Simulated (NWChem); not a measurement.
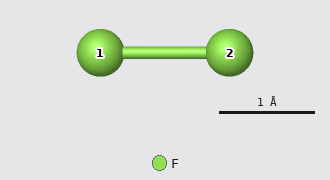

Figure 1. The structure (ball-and-stick view, seen at a tilt; atoms are numbered from 1 in the order of the input).

Single-point calculation of F2

- system: F2
- method: PBE0/def2-TZVP, RKS, dispersion D3(0) (NWChem 7.3.0)

Output:
```
Northwest Computational Chemistry Package (NWChem) 7.3.0
             --------------------------------------------------------

           Job information
           ---------------

    nwchem branch   = 7.3.0
    use scalapack   = T
    input           = m1.nw
    prefix          = m1.
    data base       = ./m1.db
    status          = startup
    nproc           =        1

           Memory information
           ------------------

    heap     =     28835838 doubles =      220.0 Mbytes
    stack    =    115343355 doubles =      880.0 Mbytes
    global   =    144179200 doubles =     1100.0 Mbytes (distinct from heap & stack)
    total    =    288358393 doubles =     2200.0 Mbytes
    verify   = yes
    hardfail = no

           Directory information
           ---------------------

  0 permanent = .
  0 scratch   = .

                                NWChem Input Module
                                -------------------

 Scaling coordinates for geometry "geometry" by  1.889725989
 (inverse scale =  0.529177249)

                             Geometry "geometry" -> ""
                             -------------------------

 Output coordinates in angstroms (scale by  1.889725989 to convert to a.u.)

  No.       Tag          Charge          X              Y              Z
 ---- ---------------- ---------- -------------- -------------- --------------
    1 F                    9.0000    -3.48204000     1.61869000     2.34042000
    2 F                    9.0000    -3.74023000     2.93739000     2.04603000

      Atomic Mass
      -----------

      F                 18.998400

 Effective nuclear repulsion energy (a.u.)      31.1595735543

            Nuclear Dipole moment (a.u.)
            ----------------------------
        X                 Y               Z
 ---------------- ---------------- ----------------
  -122.8330018399    77.4876850384    74.6026970635

            XYZ format geometry
            -------------------
     2
 geometry
 F                    -3.48204000     1.61869000     2.34042000
 F                    -3.74023000     2.93739000     2.04603000

 Summary of "ao basis" -> "" (spherical)
 ------------------------------------------------------------------------------
       Tag                 Description            Shells   Functions and Types
 ---------------- ------------------------------  ------  ---------------------
 *                         def2-TZVP                  on all atoms

                                 NWChem DFT Module
                                 -----------------

                      Basis "ao basis" -> "ao basis" (spherical)
                      -----
  [basis functions not shown]

 Summary of "ao basis" -> "ao basis" (spherical)
 ------------------------------------------------------------------------------
       Tag                 Description            Shells   Functions and Types
 ---------------- ------------------------------  ------  ---------------------
 F                         def2-TZVP                11       31   5s3p2d1f

  Caching 1-el integrals
   Time after variat. SCF:      0.1

     ---------------------------------------------
      Total Density - Mulliken Population Analysis
     ---------------------------------------------

    Atom       Charge   Shell Charges
 -----------   ------   -------------------------------------------------------
    1 F    9     9.00   0.77  1.20  0.62  1.01  0.34  2.11  2.10  0.83  0.00  0.01  0.00
    2 F    9     9.00   0.77  1.20  0.62  1.01  0.34  2.11  2.10  0.83  0.00  0.01  0.00
   Time prior to 1st pass:      0.1

           Memory utilization after 1st SCF pass:
           Heap Space remaining (MW):        0.00                 120
          Stack Space remaining (MW):      115.34           115342908

   convergence    iter        energy       DeltaE   RMS-Dens  Diis-err    time
 ---------------- ----- ----------------- --------- --------- ---------  ------
 d= 0,ls=0.0,diis     1   -199.3783084659 -2.31D+02  4.68D-03  6.24D-01     0.3
 d= 0,ls=0.0,diis     2   -199.3939414668 -1.56D-02  2.55D-03  2.27D-01     0.5
 d= 0,ls=0.0,diis     3   -199.4079779431 -1.40D-02  5.10D-04  8.48D-03     0.7
 d= 0,ls=0.0,diis     4   -199.4085172837 -5.39D-04  8.14D-05  3.28D-04     0.9
 d= 0,ls=0.0,diis     5   -199.4085367978 -1.95D-05  3.87D-06  9.60D-07     1.1
 d= 0,ls=0.0,diis     6   -199.4085368551 -5.73D-08  1.36D-07  1.73D-09     1.2
 d= 0,ls=0.0,diis     7   -199.4085368552 -7.96D-11  8.97D-09  6.15D-12     1.4

         Total DFT energy =     -199.408536855156
      One electron energy =     -340.189765746121
           Coulomb energy =      130.213896147226
    Exchange-Corr. energy =      -20.592238274819
 Nuclear repulsion energy =       31.159573554314

    Dispersion correction =       -0.000002535756

 Numeric. integr. density =       18.000000113340

     Total iterative time =      1.3s

     ---------------------------------------------
      Total Density - Mulliken Population Analysis
     ---------------------------------------------

    Atom       Charge   Shell Charges
 -----------   ------   -------------------------------------------------------
    1 F    9     9.00   0.77  1.20  0.64  1.01  0.36  2.20  2.03  0.78  0.00  0.02  0.00
    2 F    9     9.00   0.77  1.20  0.64  1.01  0.36  2.20  2.03  0.78  0.00  0.02  0.00

     -------------------------------------------
      Total Density - Lowdin Population Analysis
     -------------------------------------------

    Atom       Charge   Shell Charges
 -----------   ------   -------------------------------------------------------
    1 F    9     9.00   0.86  1.10  0.65  0.80  0.45  2.08  2.08  0.93  0.00  0.05  0.00
    2 F    9     9.00   0.86  1.10  0.65  0.80  0.45  2.08  2.08  0.93  0.00  0.05  0.00

 Task  times  cpu:        1.4s     wall:        1.4s
 Total times  cpu:        1.4s     wall:        1.4s
```

This output came from the following input.

The input:
```
start m1
memory stack 880 mb heap 220 mb global 1100 mb

geometry noautosym nocenter noautoz
 F       -3.482040       1.618690       2.340420
 F       -3.740230       2.937390       2.046030
end

basis "ao basis" spherical bse
 * library def2-TZVP
end

dft
 xc pbe0
 disp vdw 3
 grid fine
 convergence energy 1e-08
 maxiter 100
 mulliken
 print low
end

task dft energy
```

Launched with:
```bash
nwchem m1.nw > m1.out
```

Key numbers:

- outcome: converged
- total energy: −199.408537 hartree
- dispersion energy: −0.000003 hartree
- hardware: 1 thread of Intel Xeon (Granite Rapids), 16 GiB of memory available, shared host
- wall time: 2 s
- peak memory: 0.11 GiB
